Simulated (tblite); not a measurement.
# C7H14O2Si: the cost of one run

Computed with tblite 0.8.0 and PySCF 2.14.0, with density-fitted response routines of our own, on a single molecule in the gas phase. Atoms count from 0, in the outputs and in this text.

## (1) Starting geometry

24 atoms, charge 0, multiplicity 1; geometry from: force field or distance geometry start.

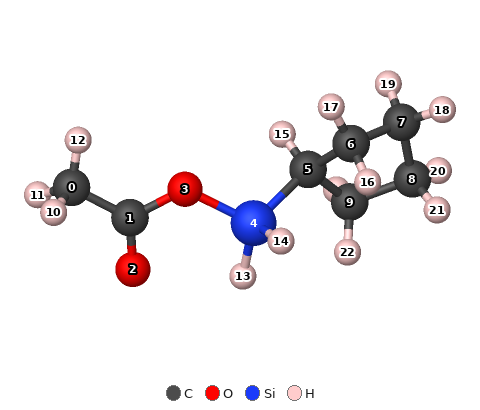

The starting geometry (carbon dark grey, oxygen red, silicon blue, hydrogen pink), atoms numbered.

## (2) Relaxing the molecule with GFN2-xTB

The job: settings as JSON, then the geometry in Å.

```
{"job": {"kind": "relax", "xc": "GFN2-xTB", "basis": "xTB"}, "charge": 0, "multiplicity": 1}
C      4.569200    -0.780200    -0.430400
C      3.398400     0.118600    -0.161600
O      3.465900     1.364500    -0.251200
O      2.165300    -0.404900     0.239300
Si     0.795600     0.601900     0.586500
C     -0.796600    -0.086600    -0.157600
C     -1.588200    -0.846700     0.878600
C     -2.961100    -0.850700     0.258300
C     -3.118800     0.629700    -0.063900
C     -1.745500     1.022100    -0.545600
H      5.268400    -0.606900     0.424800
H      5.133600    -0.453700    -1.330400
H      4.271300    -1.834100    -0.444300
H      1.066500     1.963500     0.069200
H      0.597500     0.626500     2.037700
H     -0.526800    -0.729300    -0.981700
H     -1.616100    -0.207100     1.791600
H     -1.195400    -1.871700     1.080700
H     -3.747100    -1.195000     0.962700
H     -3.007400    -1.471100    -0.656400
H     -3.917900     0.839400    -0.786100
H     -3.329200     1.107800     0.936800
H     -1.430700     2.005700    -0.100700
H     -1.762700     1.077900    -1.647400
```

Launch:

```console
> OMP_NUM_THREADS=1 python probes_run.py task.json out
```

This one command runs all jobs of the session in turn.

Q: Estimate the wall time and peak memory of this first job on 1 thread of Arm Neoverse V1, shared host.

About 2 s, with a peak of 0.18 GiB.
